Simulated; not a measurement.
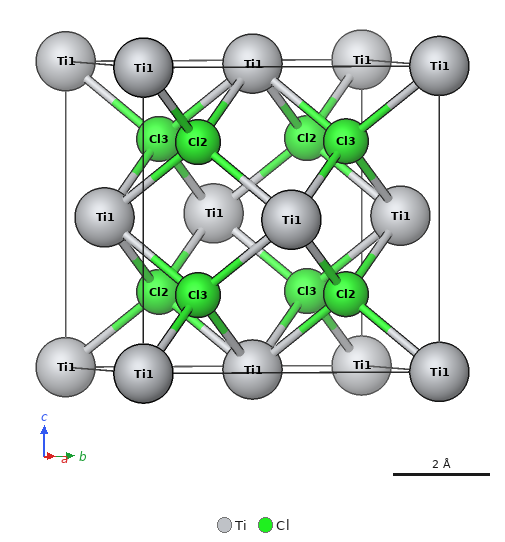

*The structure (ball-and-stick view of the cell 4 times as large as that of the calculation, set on its symmetry axes, seen at an oblique angle; atoms are numbered from 1 in the order of the input). An atom can appear more than once, as a periodic image.*

Near neighbours in the periodic cell (some may lie outside the picture): Ti has 8 Cl at 2.78 Å; Cl has 4 Ti at 2.78 Å.

# Single-point calculation, with input and output: TiCl$_{2}$

TiCl$_{2}$ (3 atoms in the cell), computed with DFT r2SCAN+U, scalar-relativistic, plane waves, PAW, Ueff = 4 eV on Ti d, no spin polarisation.

The structure was built on a prototype by a generator; it need not be a known phase. It belongs to a series of runs on one base structure; here: no spin polarisation. Figures and captions count atoms from 1; the log counts them from 0 in places.

The input
```yaml
crystal:
  lattice:
    - [0.0, 3.2135536984, 3.2135536984]
    - [3.2135536984, 0.0, 3.2135536984]
    - [3.2135536984, 3.2135536984, 0.0]
  atoms:
    - { symbol: Ti, position: [0.0, 0.0, 0.0] }
    - { symbol: Cl, position: [0.25, 0.25, 0.25] }
    - { symbol: Cl, position: [0.75, 0.75, 0.75] }
basis:
  ecutwfc: 500
kpoints:
  mp_grid: { grid: [6, 6, 6] }
hamiltonian:
  xc: r2scan
  hubbard: { sites: [{ species: Ti, l: d, u_eff: 4.0 }] }
scf:
  occupations: { method: gaussian, width: 0.02 }
output:
  forces: true
  stress: true
  eigenvalues: true
```

Launched with:
```bash
dft run input.yaml --threads 1 --pin off --max-ram 2560MiB --backend cpu --events-out ev --progress --plain --runs-dir out
```

Log
```
Ti: projections on atomic orbitals take those of the free atom [Ne] 3s2 3p6 3d2 4s2, of charge +0.00 (hamiltonian.pseudopotentials.projection_atoms); the dataset's partial waves leave at most 4.1e-7 of an orbital's norm unspanned inside its sphere
Cl: projections on atomic orbitals take those of the free atom [Ne] 3s2 3p5, of charge +0.00 (hamiltonian.pseudopotentials.projection_atoms); the dataset's partial waves leave at most 2.1e-7 of an orbital's norm unspanned inside its sphere
Engine: dft, x86_64-unknown-linux-gnu
Pseudopotentials: kind: paw
Pseudopotential: Ti, paw, valence charge 12, recommended cutoff 500 eV (meta_gga), Ti.paw
Pseudopotential: Cl, paw, valence charge 7, recommended cutoff 500 eV (meta_gga), Cl.paw
Functional definition: r2SCAN
  parameter k0 = 0.174
  parameter k1 = 0.065
  parameter a1 = 4.9479
  exchange = r2scan_x(k0 = k0, k1 = k1, a1 = a1)
  correlation = r2scan_c
Crystal: 3 atoms, lattice volume = 66.372 Å³
Basis set: ecut = 500 eV, 1687 PW (Γ), exchange–correlation on 144×144×144 points (64 copies of the dense FFT grid, shifted against one another)
Bands: 17, of which v1, the nominal top of the filled ones, is band 13 counted from 1 (12 counted from 0)
Symmetry: 48 space group operations
Space group: Fm-3m (ITA 225), of the structure as read, at distance tolerance 4.0e-5 Å
k-points: 16 of 216
Non-local potential: Ti, projectors of the file, l = 0: 3, l = 1: 2, l = 2: 3, l = 3: 1
Non-local potential: Cl, projectors of the file, l = 0: 2, l = 1: 2, l = 2: 2
PAW form: soft (Blöchl's): semilocal exchange-correlation on the pseudo side does not see the compensation charge
PAW frozen core: Ti, regenerated for the run's functional (the file was generated under x = pbe(κ = 0.804, μ = 0.2195149727645171), c = pbe(β = 0.06672455060314922))
PAW frozen core: Cl, regenerated for the run's functional (the file was generated under x = pbe(κ = 0.804, μ = 0.2195149727645171), c = pbe(β = 0.06672455060314922))
PAW one-centre angular grid: Ti, 590 points (default); XC on 160 Gauss nodes
PAW one-centre angular grid: Cl, 302 points (default); XC on 160 Gauss nodes
Initial density: superposition of atomic densities (chi_scale 0.1, normalization cell, long waves kept (reshape's long-wave potential 0.00 eV rms))
Initial wavefunctions: pseudopotential atomic-orbital guess
Functional: x = r2scan, c = r2scan; τ floored in thin density (d = 2e-4 eV/Å³)
SCF iter   1: F=—  HF=-4672.038242 eV  |F-HF|=—  |Δ(HF+E_count)|=         —  Δρ=8.94e-2  dr2=7.70e0  dr2_τ=1.51e-1  ethr=3.10e-3  ⟨swp⟩=5.9  Hψ=1216  notcnv=0
preconditioner: auto → LDOS  [metal: Δε(μ)=0.016 eV  Ē_g=6.660 eV  σ=0.020 eV  W_gap=0.38  n_scr=14 (ndim 8)  ℏωp=19.3 eV  f_vac=0.023  D(μ)=22.48/eV (n_scr^D=536)  β→1.0]
SCF iter   2: F=—  HF=-4671.476831 eV  |F-HF|=—  |Δ(HF+E_count)|=   5.61e-1  Δρ=7.14e-2  dr2=3.89e0  dr2_τ=9.82e-2  ethr=3.10e-3  ⟨swp⟩=2.0  Hψ=656  notcnv=0
SCF iter   3: F=—  HF=-4671.522995 eV  |F-HF|=—  |Δ(HF+E_count)|=   4.62e-2  Δρ=6.61e-2  dr2=2.61e0  dr2_τ=1.19e-1  ethr=3.10e-3  ⟨swp⟩=2.0  Hψ=350  notcnv=0
SCF iter   4: F=—  HF=-4671.364623 eV  |F-HF|=—  |Δ(HF+E_count)|=   1.58e-1  Δρ=5.83e-2  dr2=1.52e0  dr2_τ=1.32e-1  ethr=3.10e-3  ⟨swp⟩=2.0  Hψ=348  notcnv=0
SCF iter   5: F=—  HF=-4671.277557 eV  |F-HF|=—  |Δ(HF+E_count)|=   8.71e-2  Δρ=5.14e-2  dr2=9.09e-1  dr2_τ=2.41e-1  ethr=3.10e-3  ⟨swp⟩=2.0  Hψ=442  notcnv=0
SCF iter   6: F=—  HF=-4671.261598 eV  |F-HF|=—  |Δ(HF+E_count)|=   1.60e-2  Δρ=4.46e-2  dr2=4.04e-1  dr2_τ=8.25e0  ethr=3.10e-3  ⟨swp⟩=2.1  Hψ=361  notcnv=0
SCF iter   7: F=—  HF=-4670.933006 eV  |F-HF|=—  |Δ(HF+E_count)|=   3.29e-1  Δρ=3.89e-2  dr2=2.27e-1  dr2_τ=4.69e-1  ethr=1.56e-3  ⟨swp⟩=2.9  Hψ=605  notcnv=0
SCF iter   8: F=—  HF=-4671.115240 eV  |F-HF|=—  |Δ(HF+E_count)|=   1.82e-1  Δρ=3.31e-2  dr2=1.33e-1  dr2_τ=1.03e-1  ethr=8.75e-4  ⟨swp⟩=2.1  Hψ=444  notcnv=0
SCF iter   9: F=—  HF=-4671.127018 eV  |F-HF|=—  |Δ(HF+E_count)|=   1.18e-2  Δρ=2.58e-2  dr2=8.91e-2  dr2_τ=1.04e-1  ethr=5.11e-4  ⟨swp⟩=2.3  Hψ=478  notcnv=0
SCF iter  10: F=—  HF=-4671.416788 eV  |F-HF|=—  |Δ(HF+E_count)|=   2.90e-1  Δρ=1.72e-2  dr2=2.64e-2  dr2_τ=4.49e-2  ethr=3.43e-4  ⟨swp⟩=2.9  Hψ=542  notcnv=0
SCF iter  11: F=—  HF=-4671.642070 eV  |F-HF|=—  |Δ(HF+E_count)|=   2.25e-1  Δρ=1.07e-2  dr2=9.86e-3  dr2_τ=1.55e-2  ethr=1.02e-4  ⟨swp⟩=2.0  Hψ=632  notcnv=0
SCF iter  12: F=—  HF=-4671.694933 eV  |F-HF|=—  |Δ(HF+E_count)|=   5.29e-2  Δρ=7.25e-3  dr2=4.11e-3  dr2_τ=7.08e-3  ethr=3.79e-5  ⟨swp⟩=2.0  Hψ=544  notcnv=0
SCF iter  13: F=—  HF=-4671.709735 eV  |F-HF|=—  |Δ(HF+E_count)|=   1.48e-2  Δρ=5.05e-3  dr2=2.04e-3  dr2_τ=3.59e-3  ethr=1.58e-5  ⟨swp⟩=3.0  Hψ=507  notcnv=0
SCF iter  14: F=—  HF=-4671.720885 eV  |F-HF|=—  |Δ(HF+E_count)|=   1.12e-2  Δρ=2.71e-3  dr2=8.10e-4  dr2_τ=9.23e-4  ethr=7.85e-6  ⟨swp⟩=2.0  Hψ=544  notcnv=0
SCF iter  15: F=—  HF=-4671.723155 eV  |F-HF|=—  |Δ(HF+E_count)|=   2.27e-3  Δρ=1.76e-3  dr2=5.21e-4  dr2_τ=2.96e-4  ethr=3.12e-6  ⟨swp⟩=2.0  Hψ=528  notcnv=0
SCF iter  16: F=—  HF=-4671.724046 eV  |F-HF|=—  |Δ(HF+E_count)|=   8.92e-4  Δρ=1.20e-3  dr2=2.71e-4  dr2_τ=8.68e-5  ethr=2.00e-6  ⟨swp⟩=2.9  Hψ=531  notcnv=0
SCF iter  17: F=—  HF=-4671.724271 eV  |F-HF|=—  |Δ(HF+E_count)|=   2.25e-4  Δρ=9.70e-4  dr2=1.78e-4  dr2_τ=3.67e-5  ethr=1.04e-6  ⟨swp⟩=2.1  Hψ=337  notcnv=0
SCF iter  18: F=—  HF=-4671.724332 eV  |F-HF|=—  |Δ(HF+E_count)|=   6.09e-5  Δρ=6.65e-4  dr2=8.29e-5  dr2_τ=1.64e-5  ethr=6.83e-7  ⟨swp⟩=2.1  Hψ=347  notcnv=0
SCF iter  19: F=—  HF=-4671.724415 eV  |F-HF|=—  |Δ(HF+E_count)|=   8.35e-5  Δρ=2.48e-4  dr2=1.20e-5  dr2_τ=2.42e-6  ethr=3.19e-7  ⟨swp⟩=2.8  Hψ=483  notcnv=0
SCF iter  20: F=—  HF=-4671.724417 eV  |F-HF|=—  |Δ(HF+E_count)|=   1.84e-6  Δρ=1.49e-4  dr2=2.58e-6  dr2_τ=1.76e-6  ethr=4.63e-8  ⟨swp⟩=2.1  Hψ=472  notcnv=0
SCF iter  21: F=—  HF=-4671.724426 eV  |F-HF|=—  |Δ(HF+E_count)|=   8.62e-6  Δρ=1.03e-4  dr2=1.19e-6  dr2_τ=8.95e-7  ethr=9.93e-9  ⟨swp⟩=2.6  Hψ=465  notcnv=0
SCF iter  22: F=—  HF=-4671.724431 eV  |F-HF|=—  |Δ(HF+E_count)|=   4.96e-6  Δρ=6.42e-5  dr2=6.26e-7  dr2_τ=3.63e-7  ethr=4.56e-9  ⟨swp⟩=2.2  Hψ=496  notcnv=0
SCF iter  23: F=—  HF=-4671.724432 eV  |F-HF|=—  |Δ(HF+E_count)|=   1.65e-6  Δρ=4.44e-5  dr2=2.66e-7  dr2_τ=1.68e-7  ethr=2.41e-9  ⟨swp⟩=2.1  Hψ=478  notcnv=0
SCF iter  24: F=—  HF=-4671.724433 eV  |F-HF|=—  |Δ(HF+E_count)|=   7.88e-7  Δρ=2.69e-5  dr2=1.12e-7  dr2_τ=4.03e-8  ethr=1.02e-9  ⟨swp⟩=2.1  Hψ=488  notcnv=0
SCF iter  25: F=-4671.724434 eV  HF=-4671.724433 eV  |F-HF|=2.38e-7  |Δ(HF+E_count)|=   3.05e-7  Δρ=1.37e-5  dr2=3.34e-8  dr2_τ=1.35e-8  ethr=3.85e-10  ⟨swp⟩=4.5  Hψ=1047  notcnv=0
SCF 1 converged in 25 iterations: F = -4671.724434 eV  dr2 = 3.34e-8
  greatest PAW one-centre occupation: 1.002 electrons in one spin orbital (limit 2), on the Ti atom at site 0 (counted from 0), in its partial waves of l = 1
```

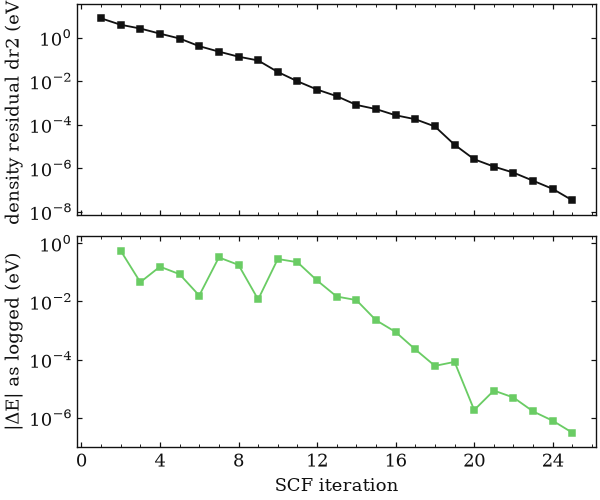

*Convergence of the self-consistent field: density residual dr2 and size of the energy change against the SCF iteration.*

The residual falls at every step.

```
SCF converged after 25 iterations
Free energy (F): -4671.724434 eV
Harris-Foulkes:  -4671.724433 eV  (|F-HF|=2.38e-7)
Internal energy: -4671.719727 eV  (E = F + TS)
E sigma→0 (E₀):  -4671.722080 eV
Entropy (-TS):   -0.004706 eV (-1.569 meV/atom)
Fermi energy:    7.413796 eV
--- Per-component energies (eV) ---
  E_band       = -271.986912
  E_kinetic    = 590.725504
  E_local      = -1573.340221  (includes V_loc(G=0)·N_el)
  E_nonlocal   = 68.604915
  E_hartree    = 594.586037
  E_xc         = -299.521566
  E_vxc        = -398.988205  (∫ρ·V_xc dr)
  E_hubbard    = 2.862258  (on-site DFT+U / exact-exchange correction)
  E_vhub       = 0.759408  (the Hubbard potential's part of the band-sum identity)
  E_paw        = -2390.697822  (= ΣΔE_a)
  E_vpaw       = -171.544816  (= ΣTr[D̂ρ^β])
  E_aug_tail   = 0.000162  (compensation charges beyond the density's cutoff)
  E_vtau       = 22.627353  (kinetic-family band-sum trace: ∫τ·v_τ [+ j·A + Jᵃ·Aᵃ] dr)
  E_ewald      = -1664.412724
  E_core_change = -0.526271  (= ΣΔE_core)
  E_smearing   = -0.004706  (= −TS)
  E_closure    = -0.000000  (closes the sum)
  Σ components = -4671.724434   (vs F -4671.724434, Δ=0.00e0)
--- Forces (eV/Å), atoms counted from 1 ---
  atom   1  Ti     0.00000000    -0.00000000    -0.00000000
  atom   2  Cl     0.00000000     0.00000000    -0.00000000
  atom   3  Cl     0.00000000     0.00000000     0.00000000
  max |Σ_I F_I| component: 2.31e-18 eV/Å
--- Stress (GPa, compression-positive) ---
       -2.858975      -0.000000      -0.000000
       -0.000000      -2.858975      -0.000000
        0.000000       0.000000      -2.858975
  P = ⅓ Tr σ = -2.8590 GPa (-28.590 kbar)
--- Band table (eV; the first three rows and the last of 16) ---
  k-point 0: bands = ["-53.1247", "-28.3260", "-28.3260", "-28.3260", "-10.6038", "-8.8887", "1.5177", "1.5177", "1.5177", "3.7341", "3.7341", "3.7341", "7.1012", "7.1012", "9.8780", "10.6857", "10.6857"]
  k-point 1: bands = ["-53.1246", "-28.3277", "-28.3262", "-28.3262", "-10.4834", "-8.9992", "1.6127", "1.6127", "1.6326", "3.2862", "3.4632", "3.4632", "7.2377", "7.2377", "10.1622", "10.5345", "10.5345"]
  k-point 2: bands = ["-53.1242", "-28.3313", "-28.3267", "-28.3267", "-10.1567", "-9.3001", "1.8356", "1.8830", "1.8830", "2.5549", "2.9076", "2.9076", "7.4066", "7.4066", "9.8135", "10.3910", "10.3910"]
  k-point 15: bands = ["-53.1244", "-28.3320", "-28.3294", "-28.3282", "-9.7929", "-9.5206", "0.2864", "0.8461", "1.7304", "3.0735", "3.9823", "4.3778", "7.3210", "7.4759", "9.8388", "9.9690", "10.1754"]
Occupation matrices written to [file]
```

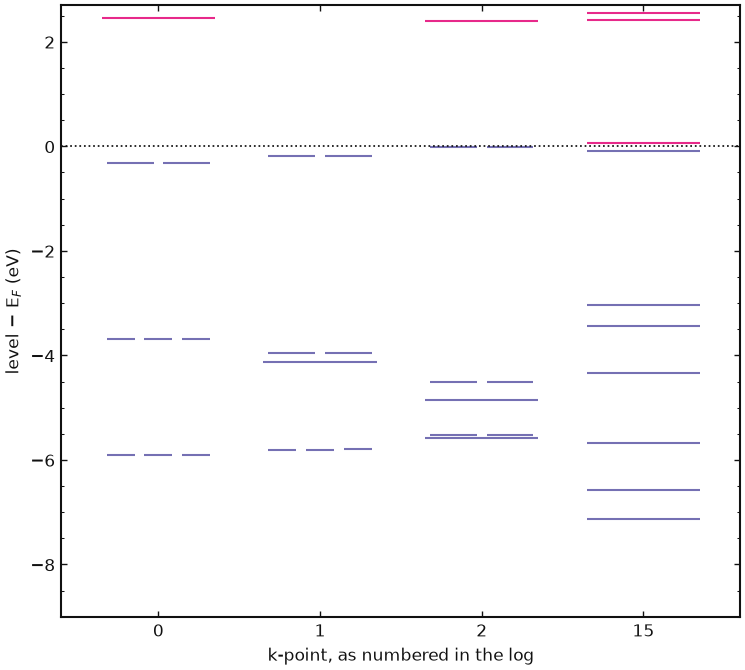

*Kohn–Sham levels near the Fermi level (dotted) at the few k-points that the log prints; levels within 0.02 eV of each other stand side by side.*

The system is metallic on the full mesh.

Summary

```json
{"quantity": "outcome", "value": "converged"}
{"quantity": "space group (tolerance 0.01 Å)", "value": "Fm-3m (225)"}
{"quantity": "electrons treated", "value": "26"}
{"quantity": "free energy", "value": "−4671.7244 eV"}
{"quantity": "Fermi energy", "value": "7.414 eV"}
{"quantity": "gap on the k-point mesh", "value": "none (metallic)"}
{"quantity": "pressure", "value": "−2.86 GPa"}
{"quantity": "largest force (length of the vector)", "value": "under 0.001 eV/Å"}
{"quantity": "hardware", "value": "1 thread of Intel Xeon (Sapphire Rapids), 192 GiB of memory available, shared host"}
{"quantity": "wall time", "value": "13 s"}
{"quantity": "peak memory", "value": "0.57 GiB"}
```
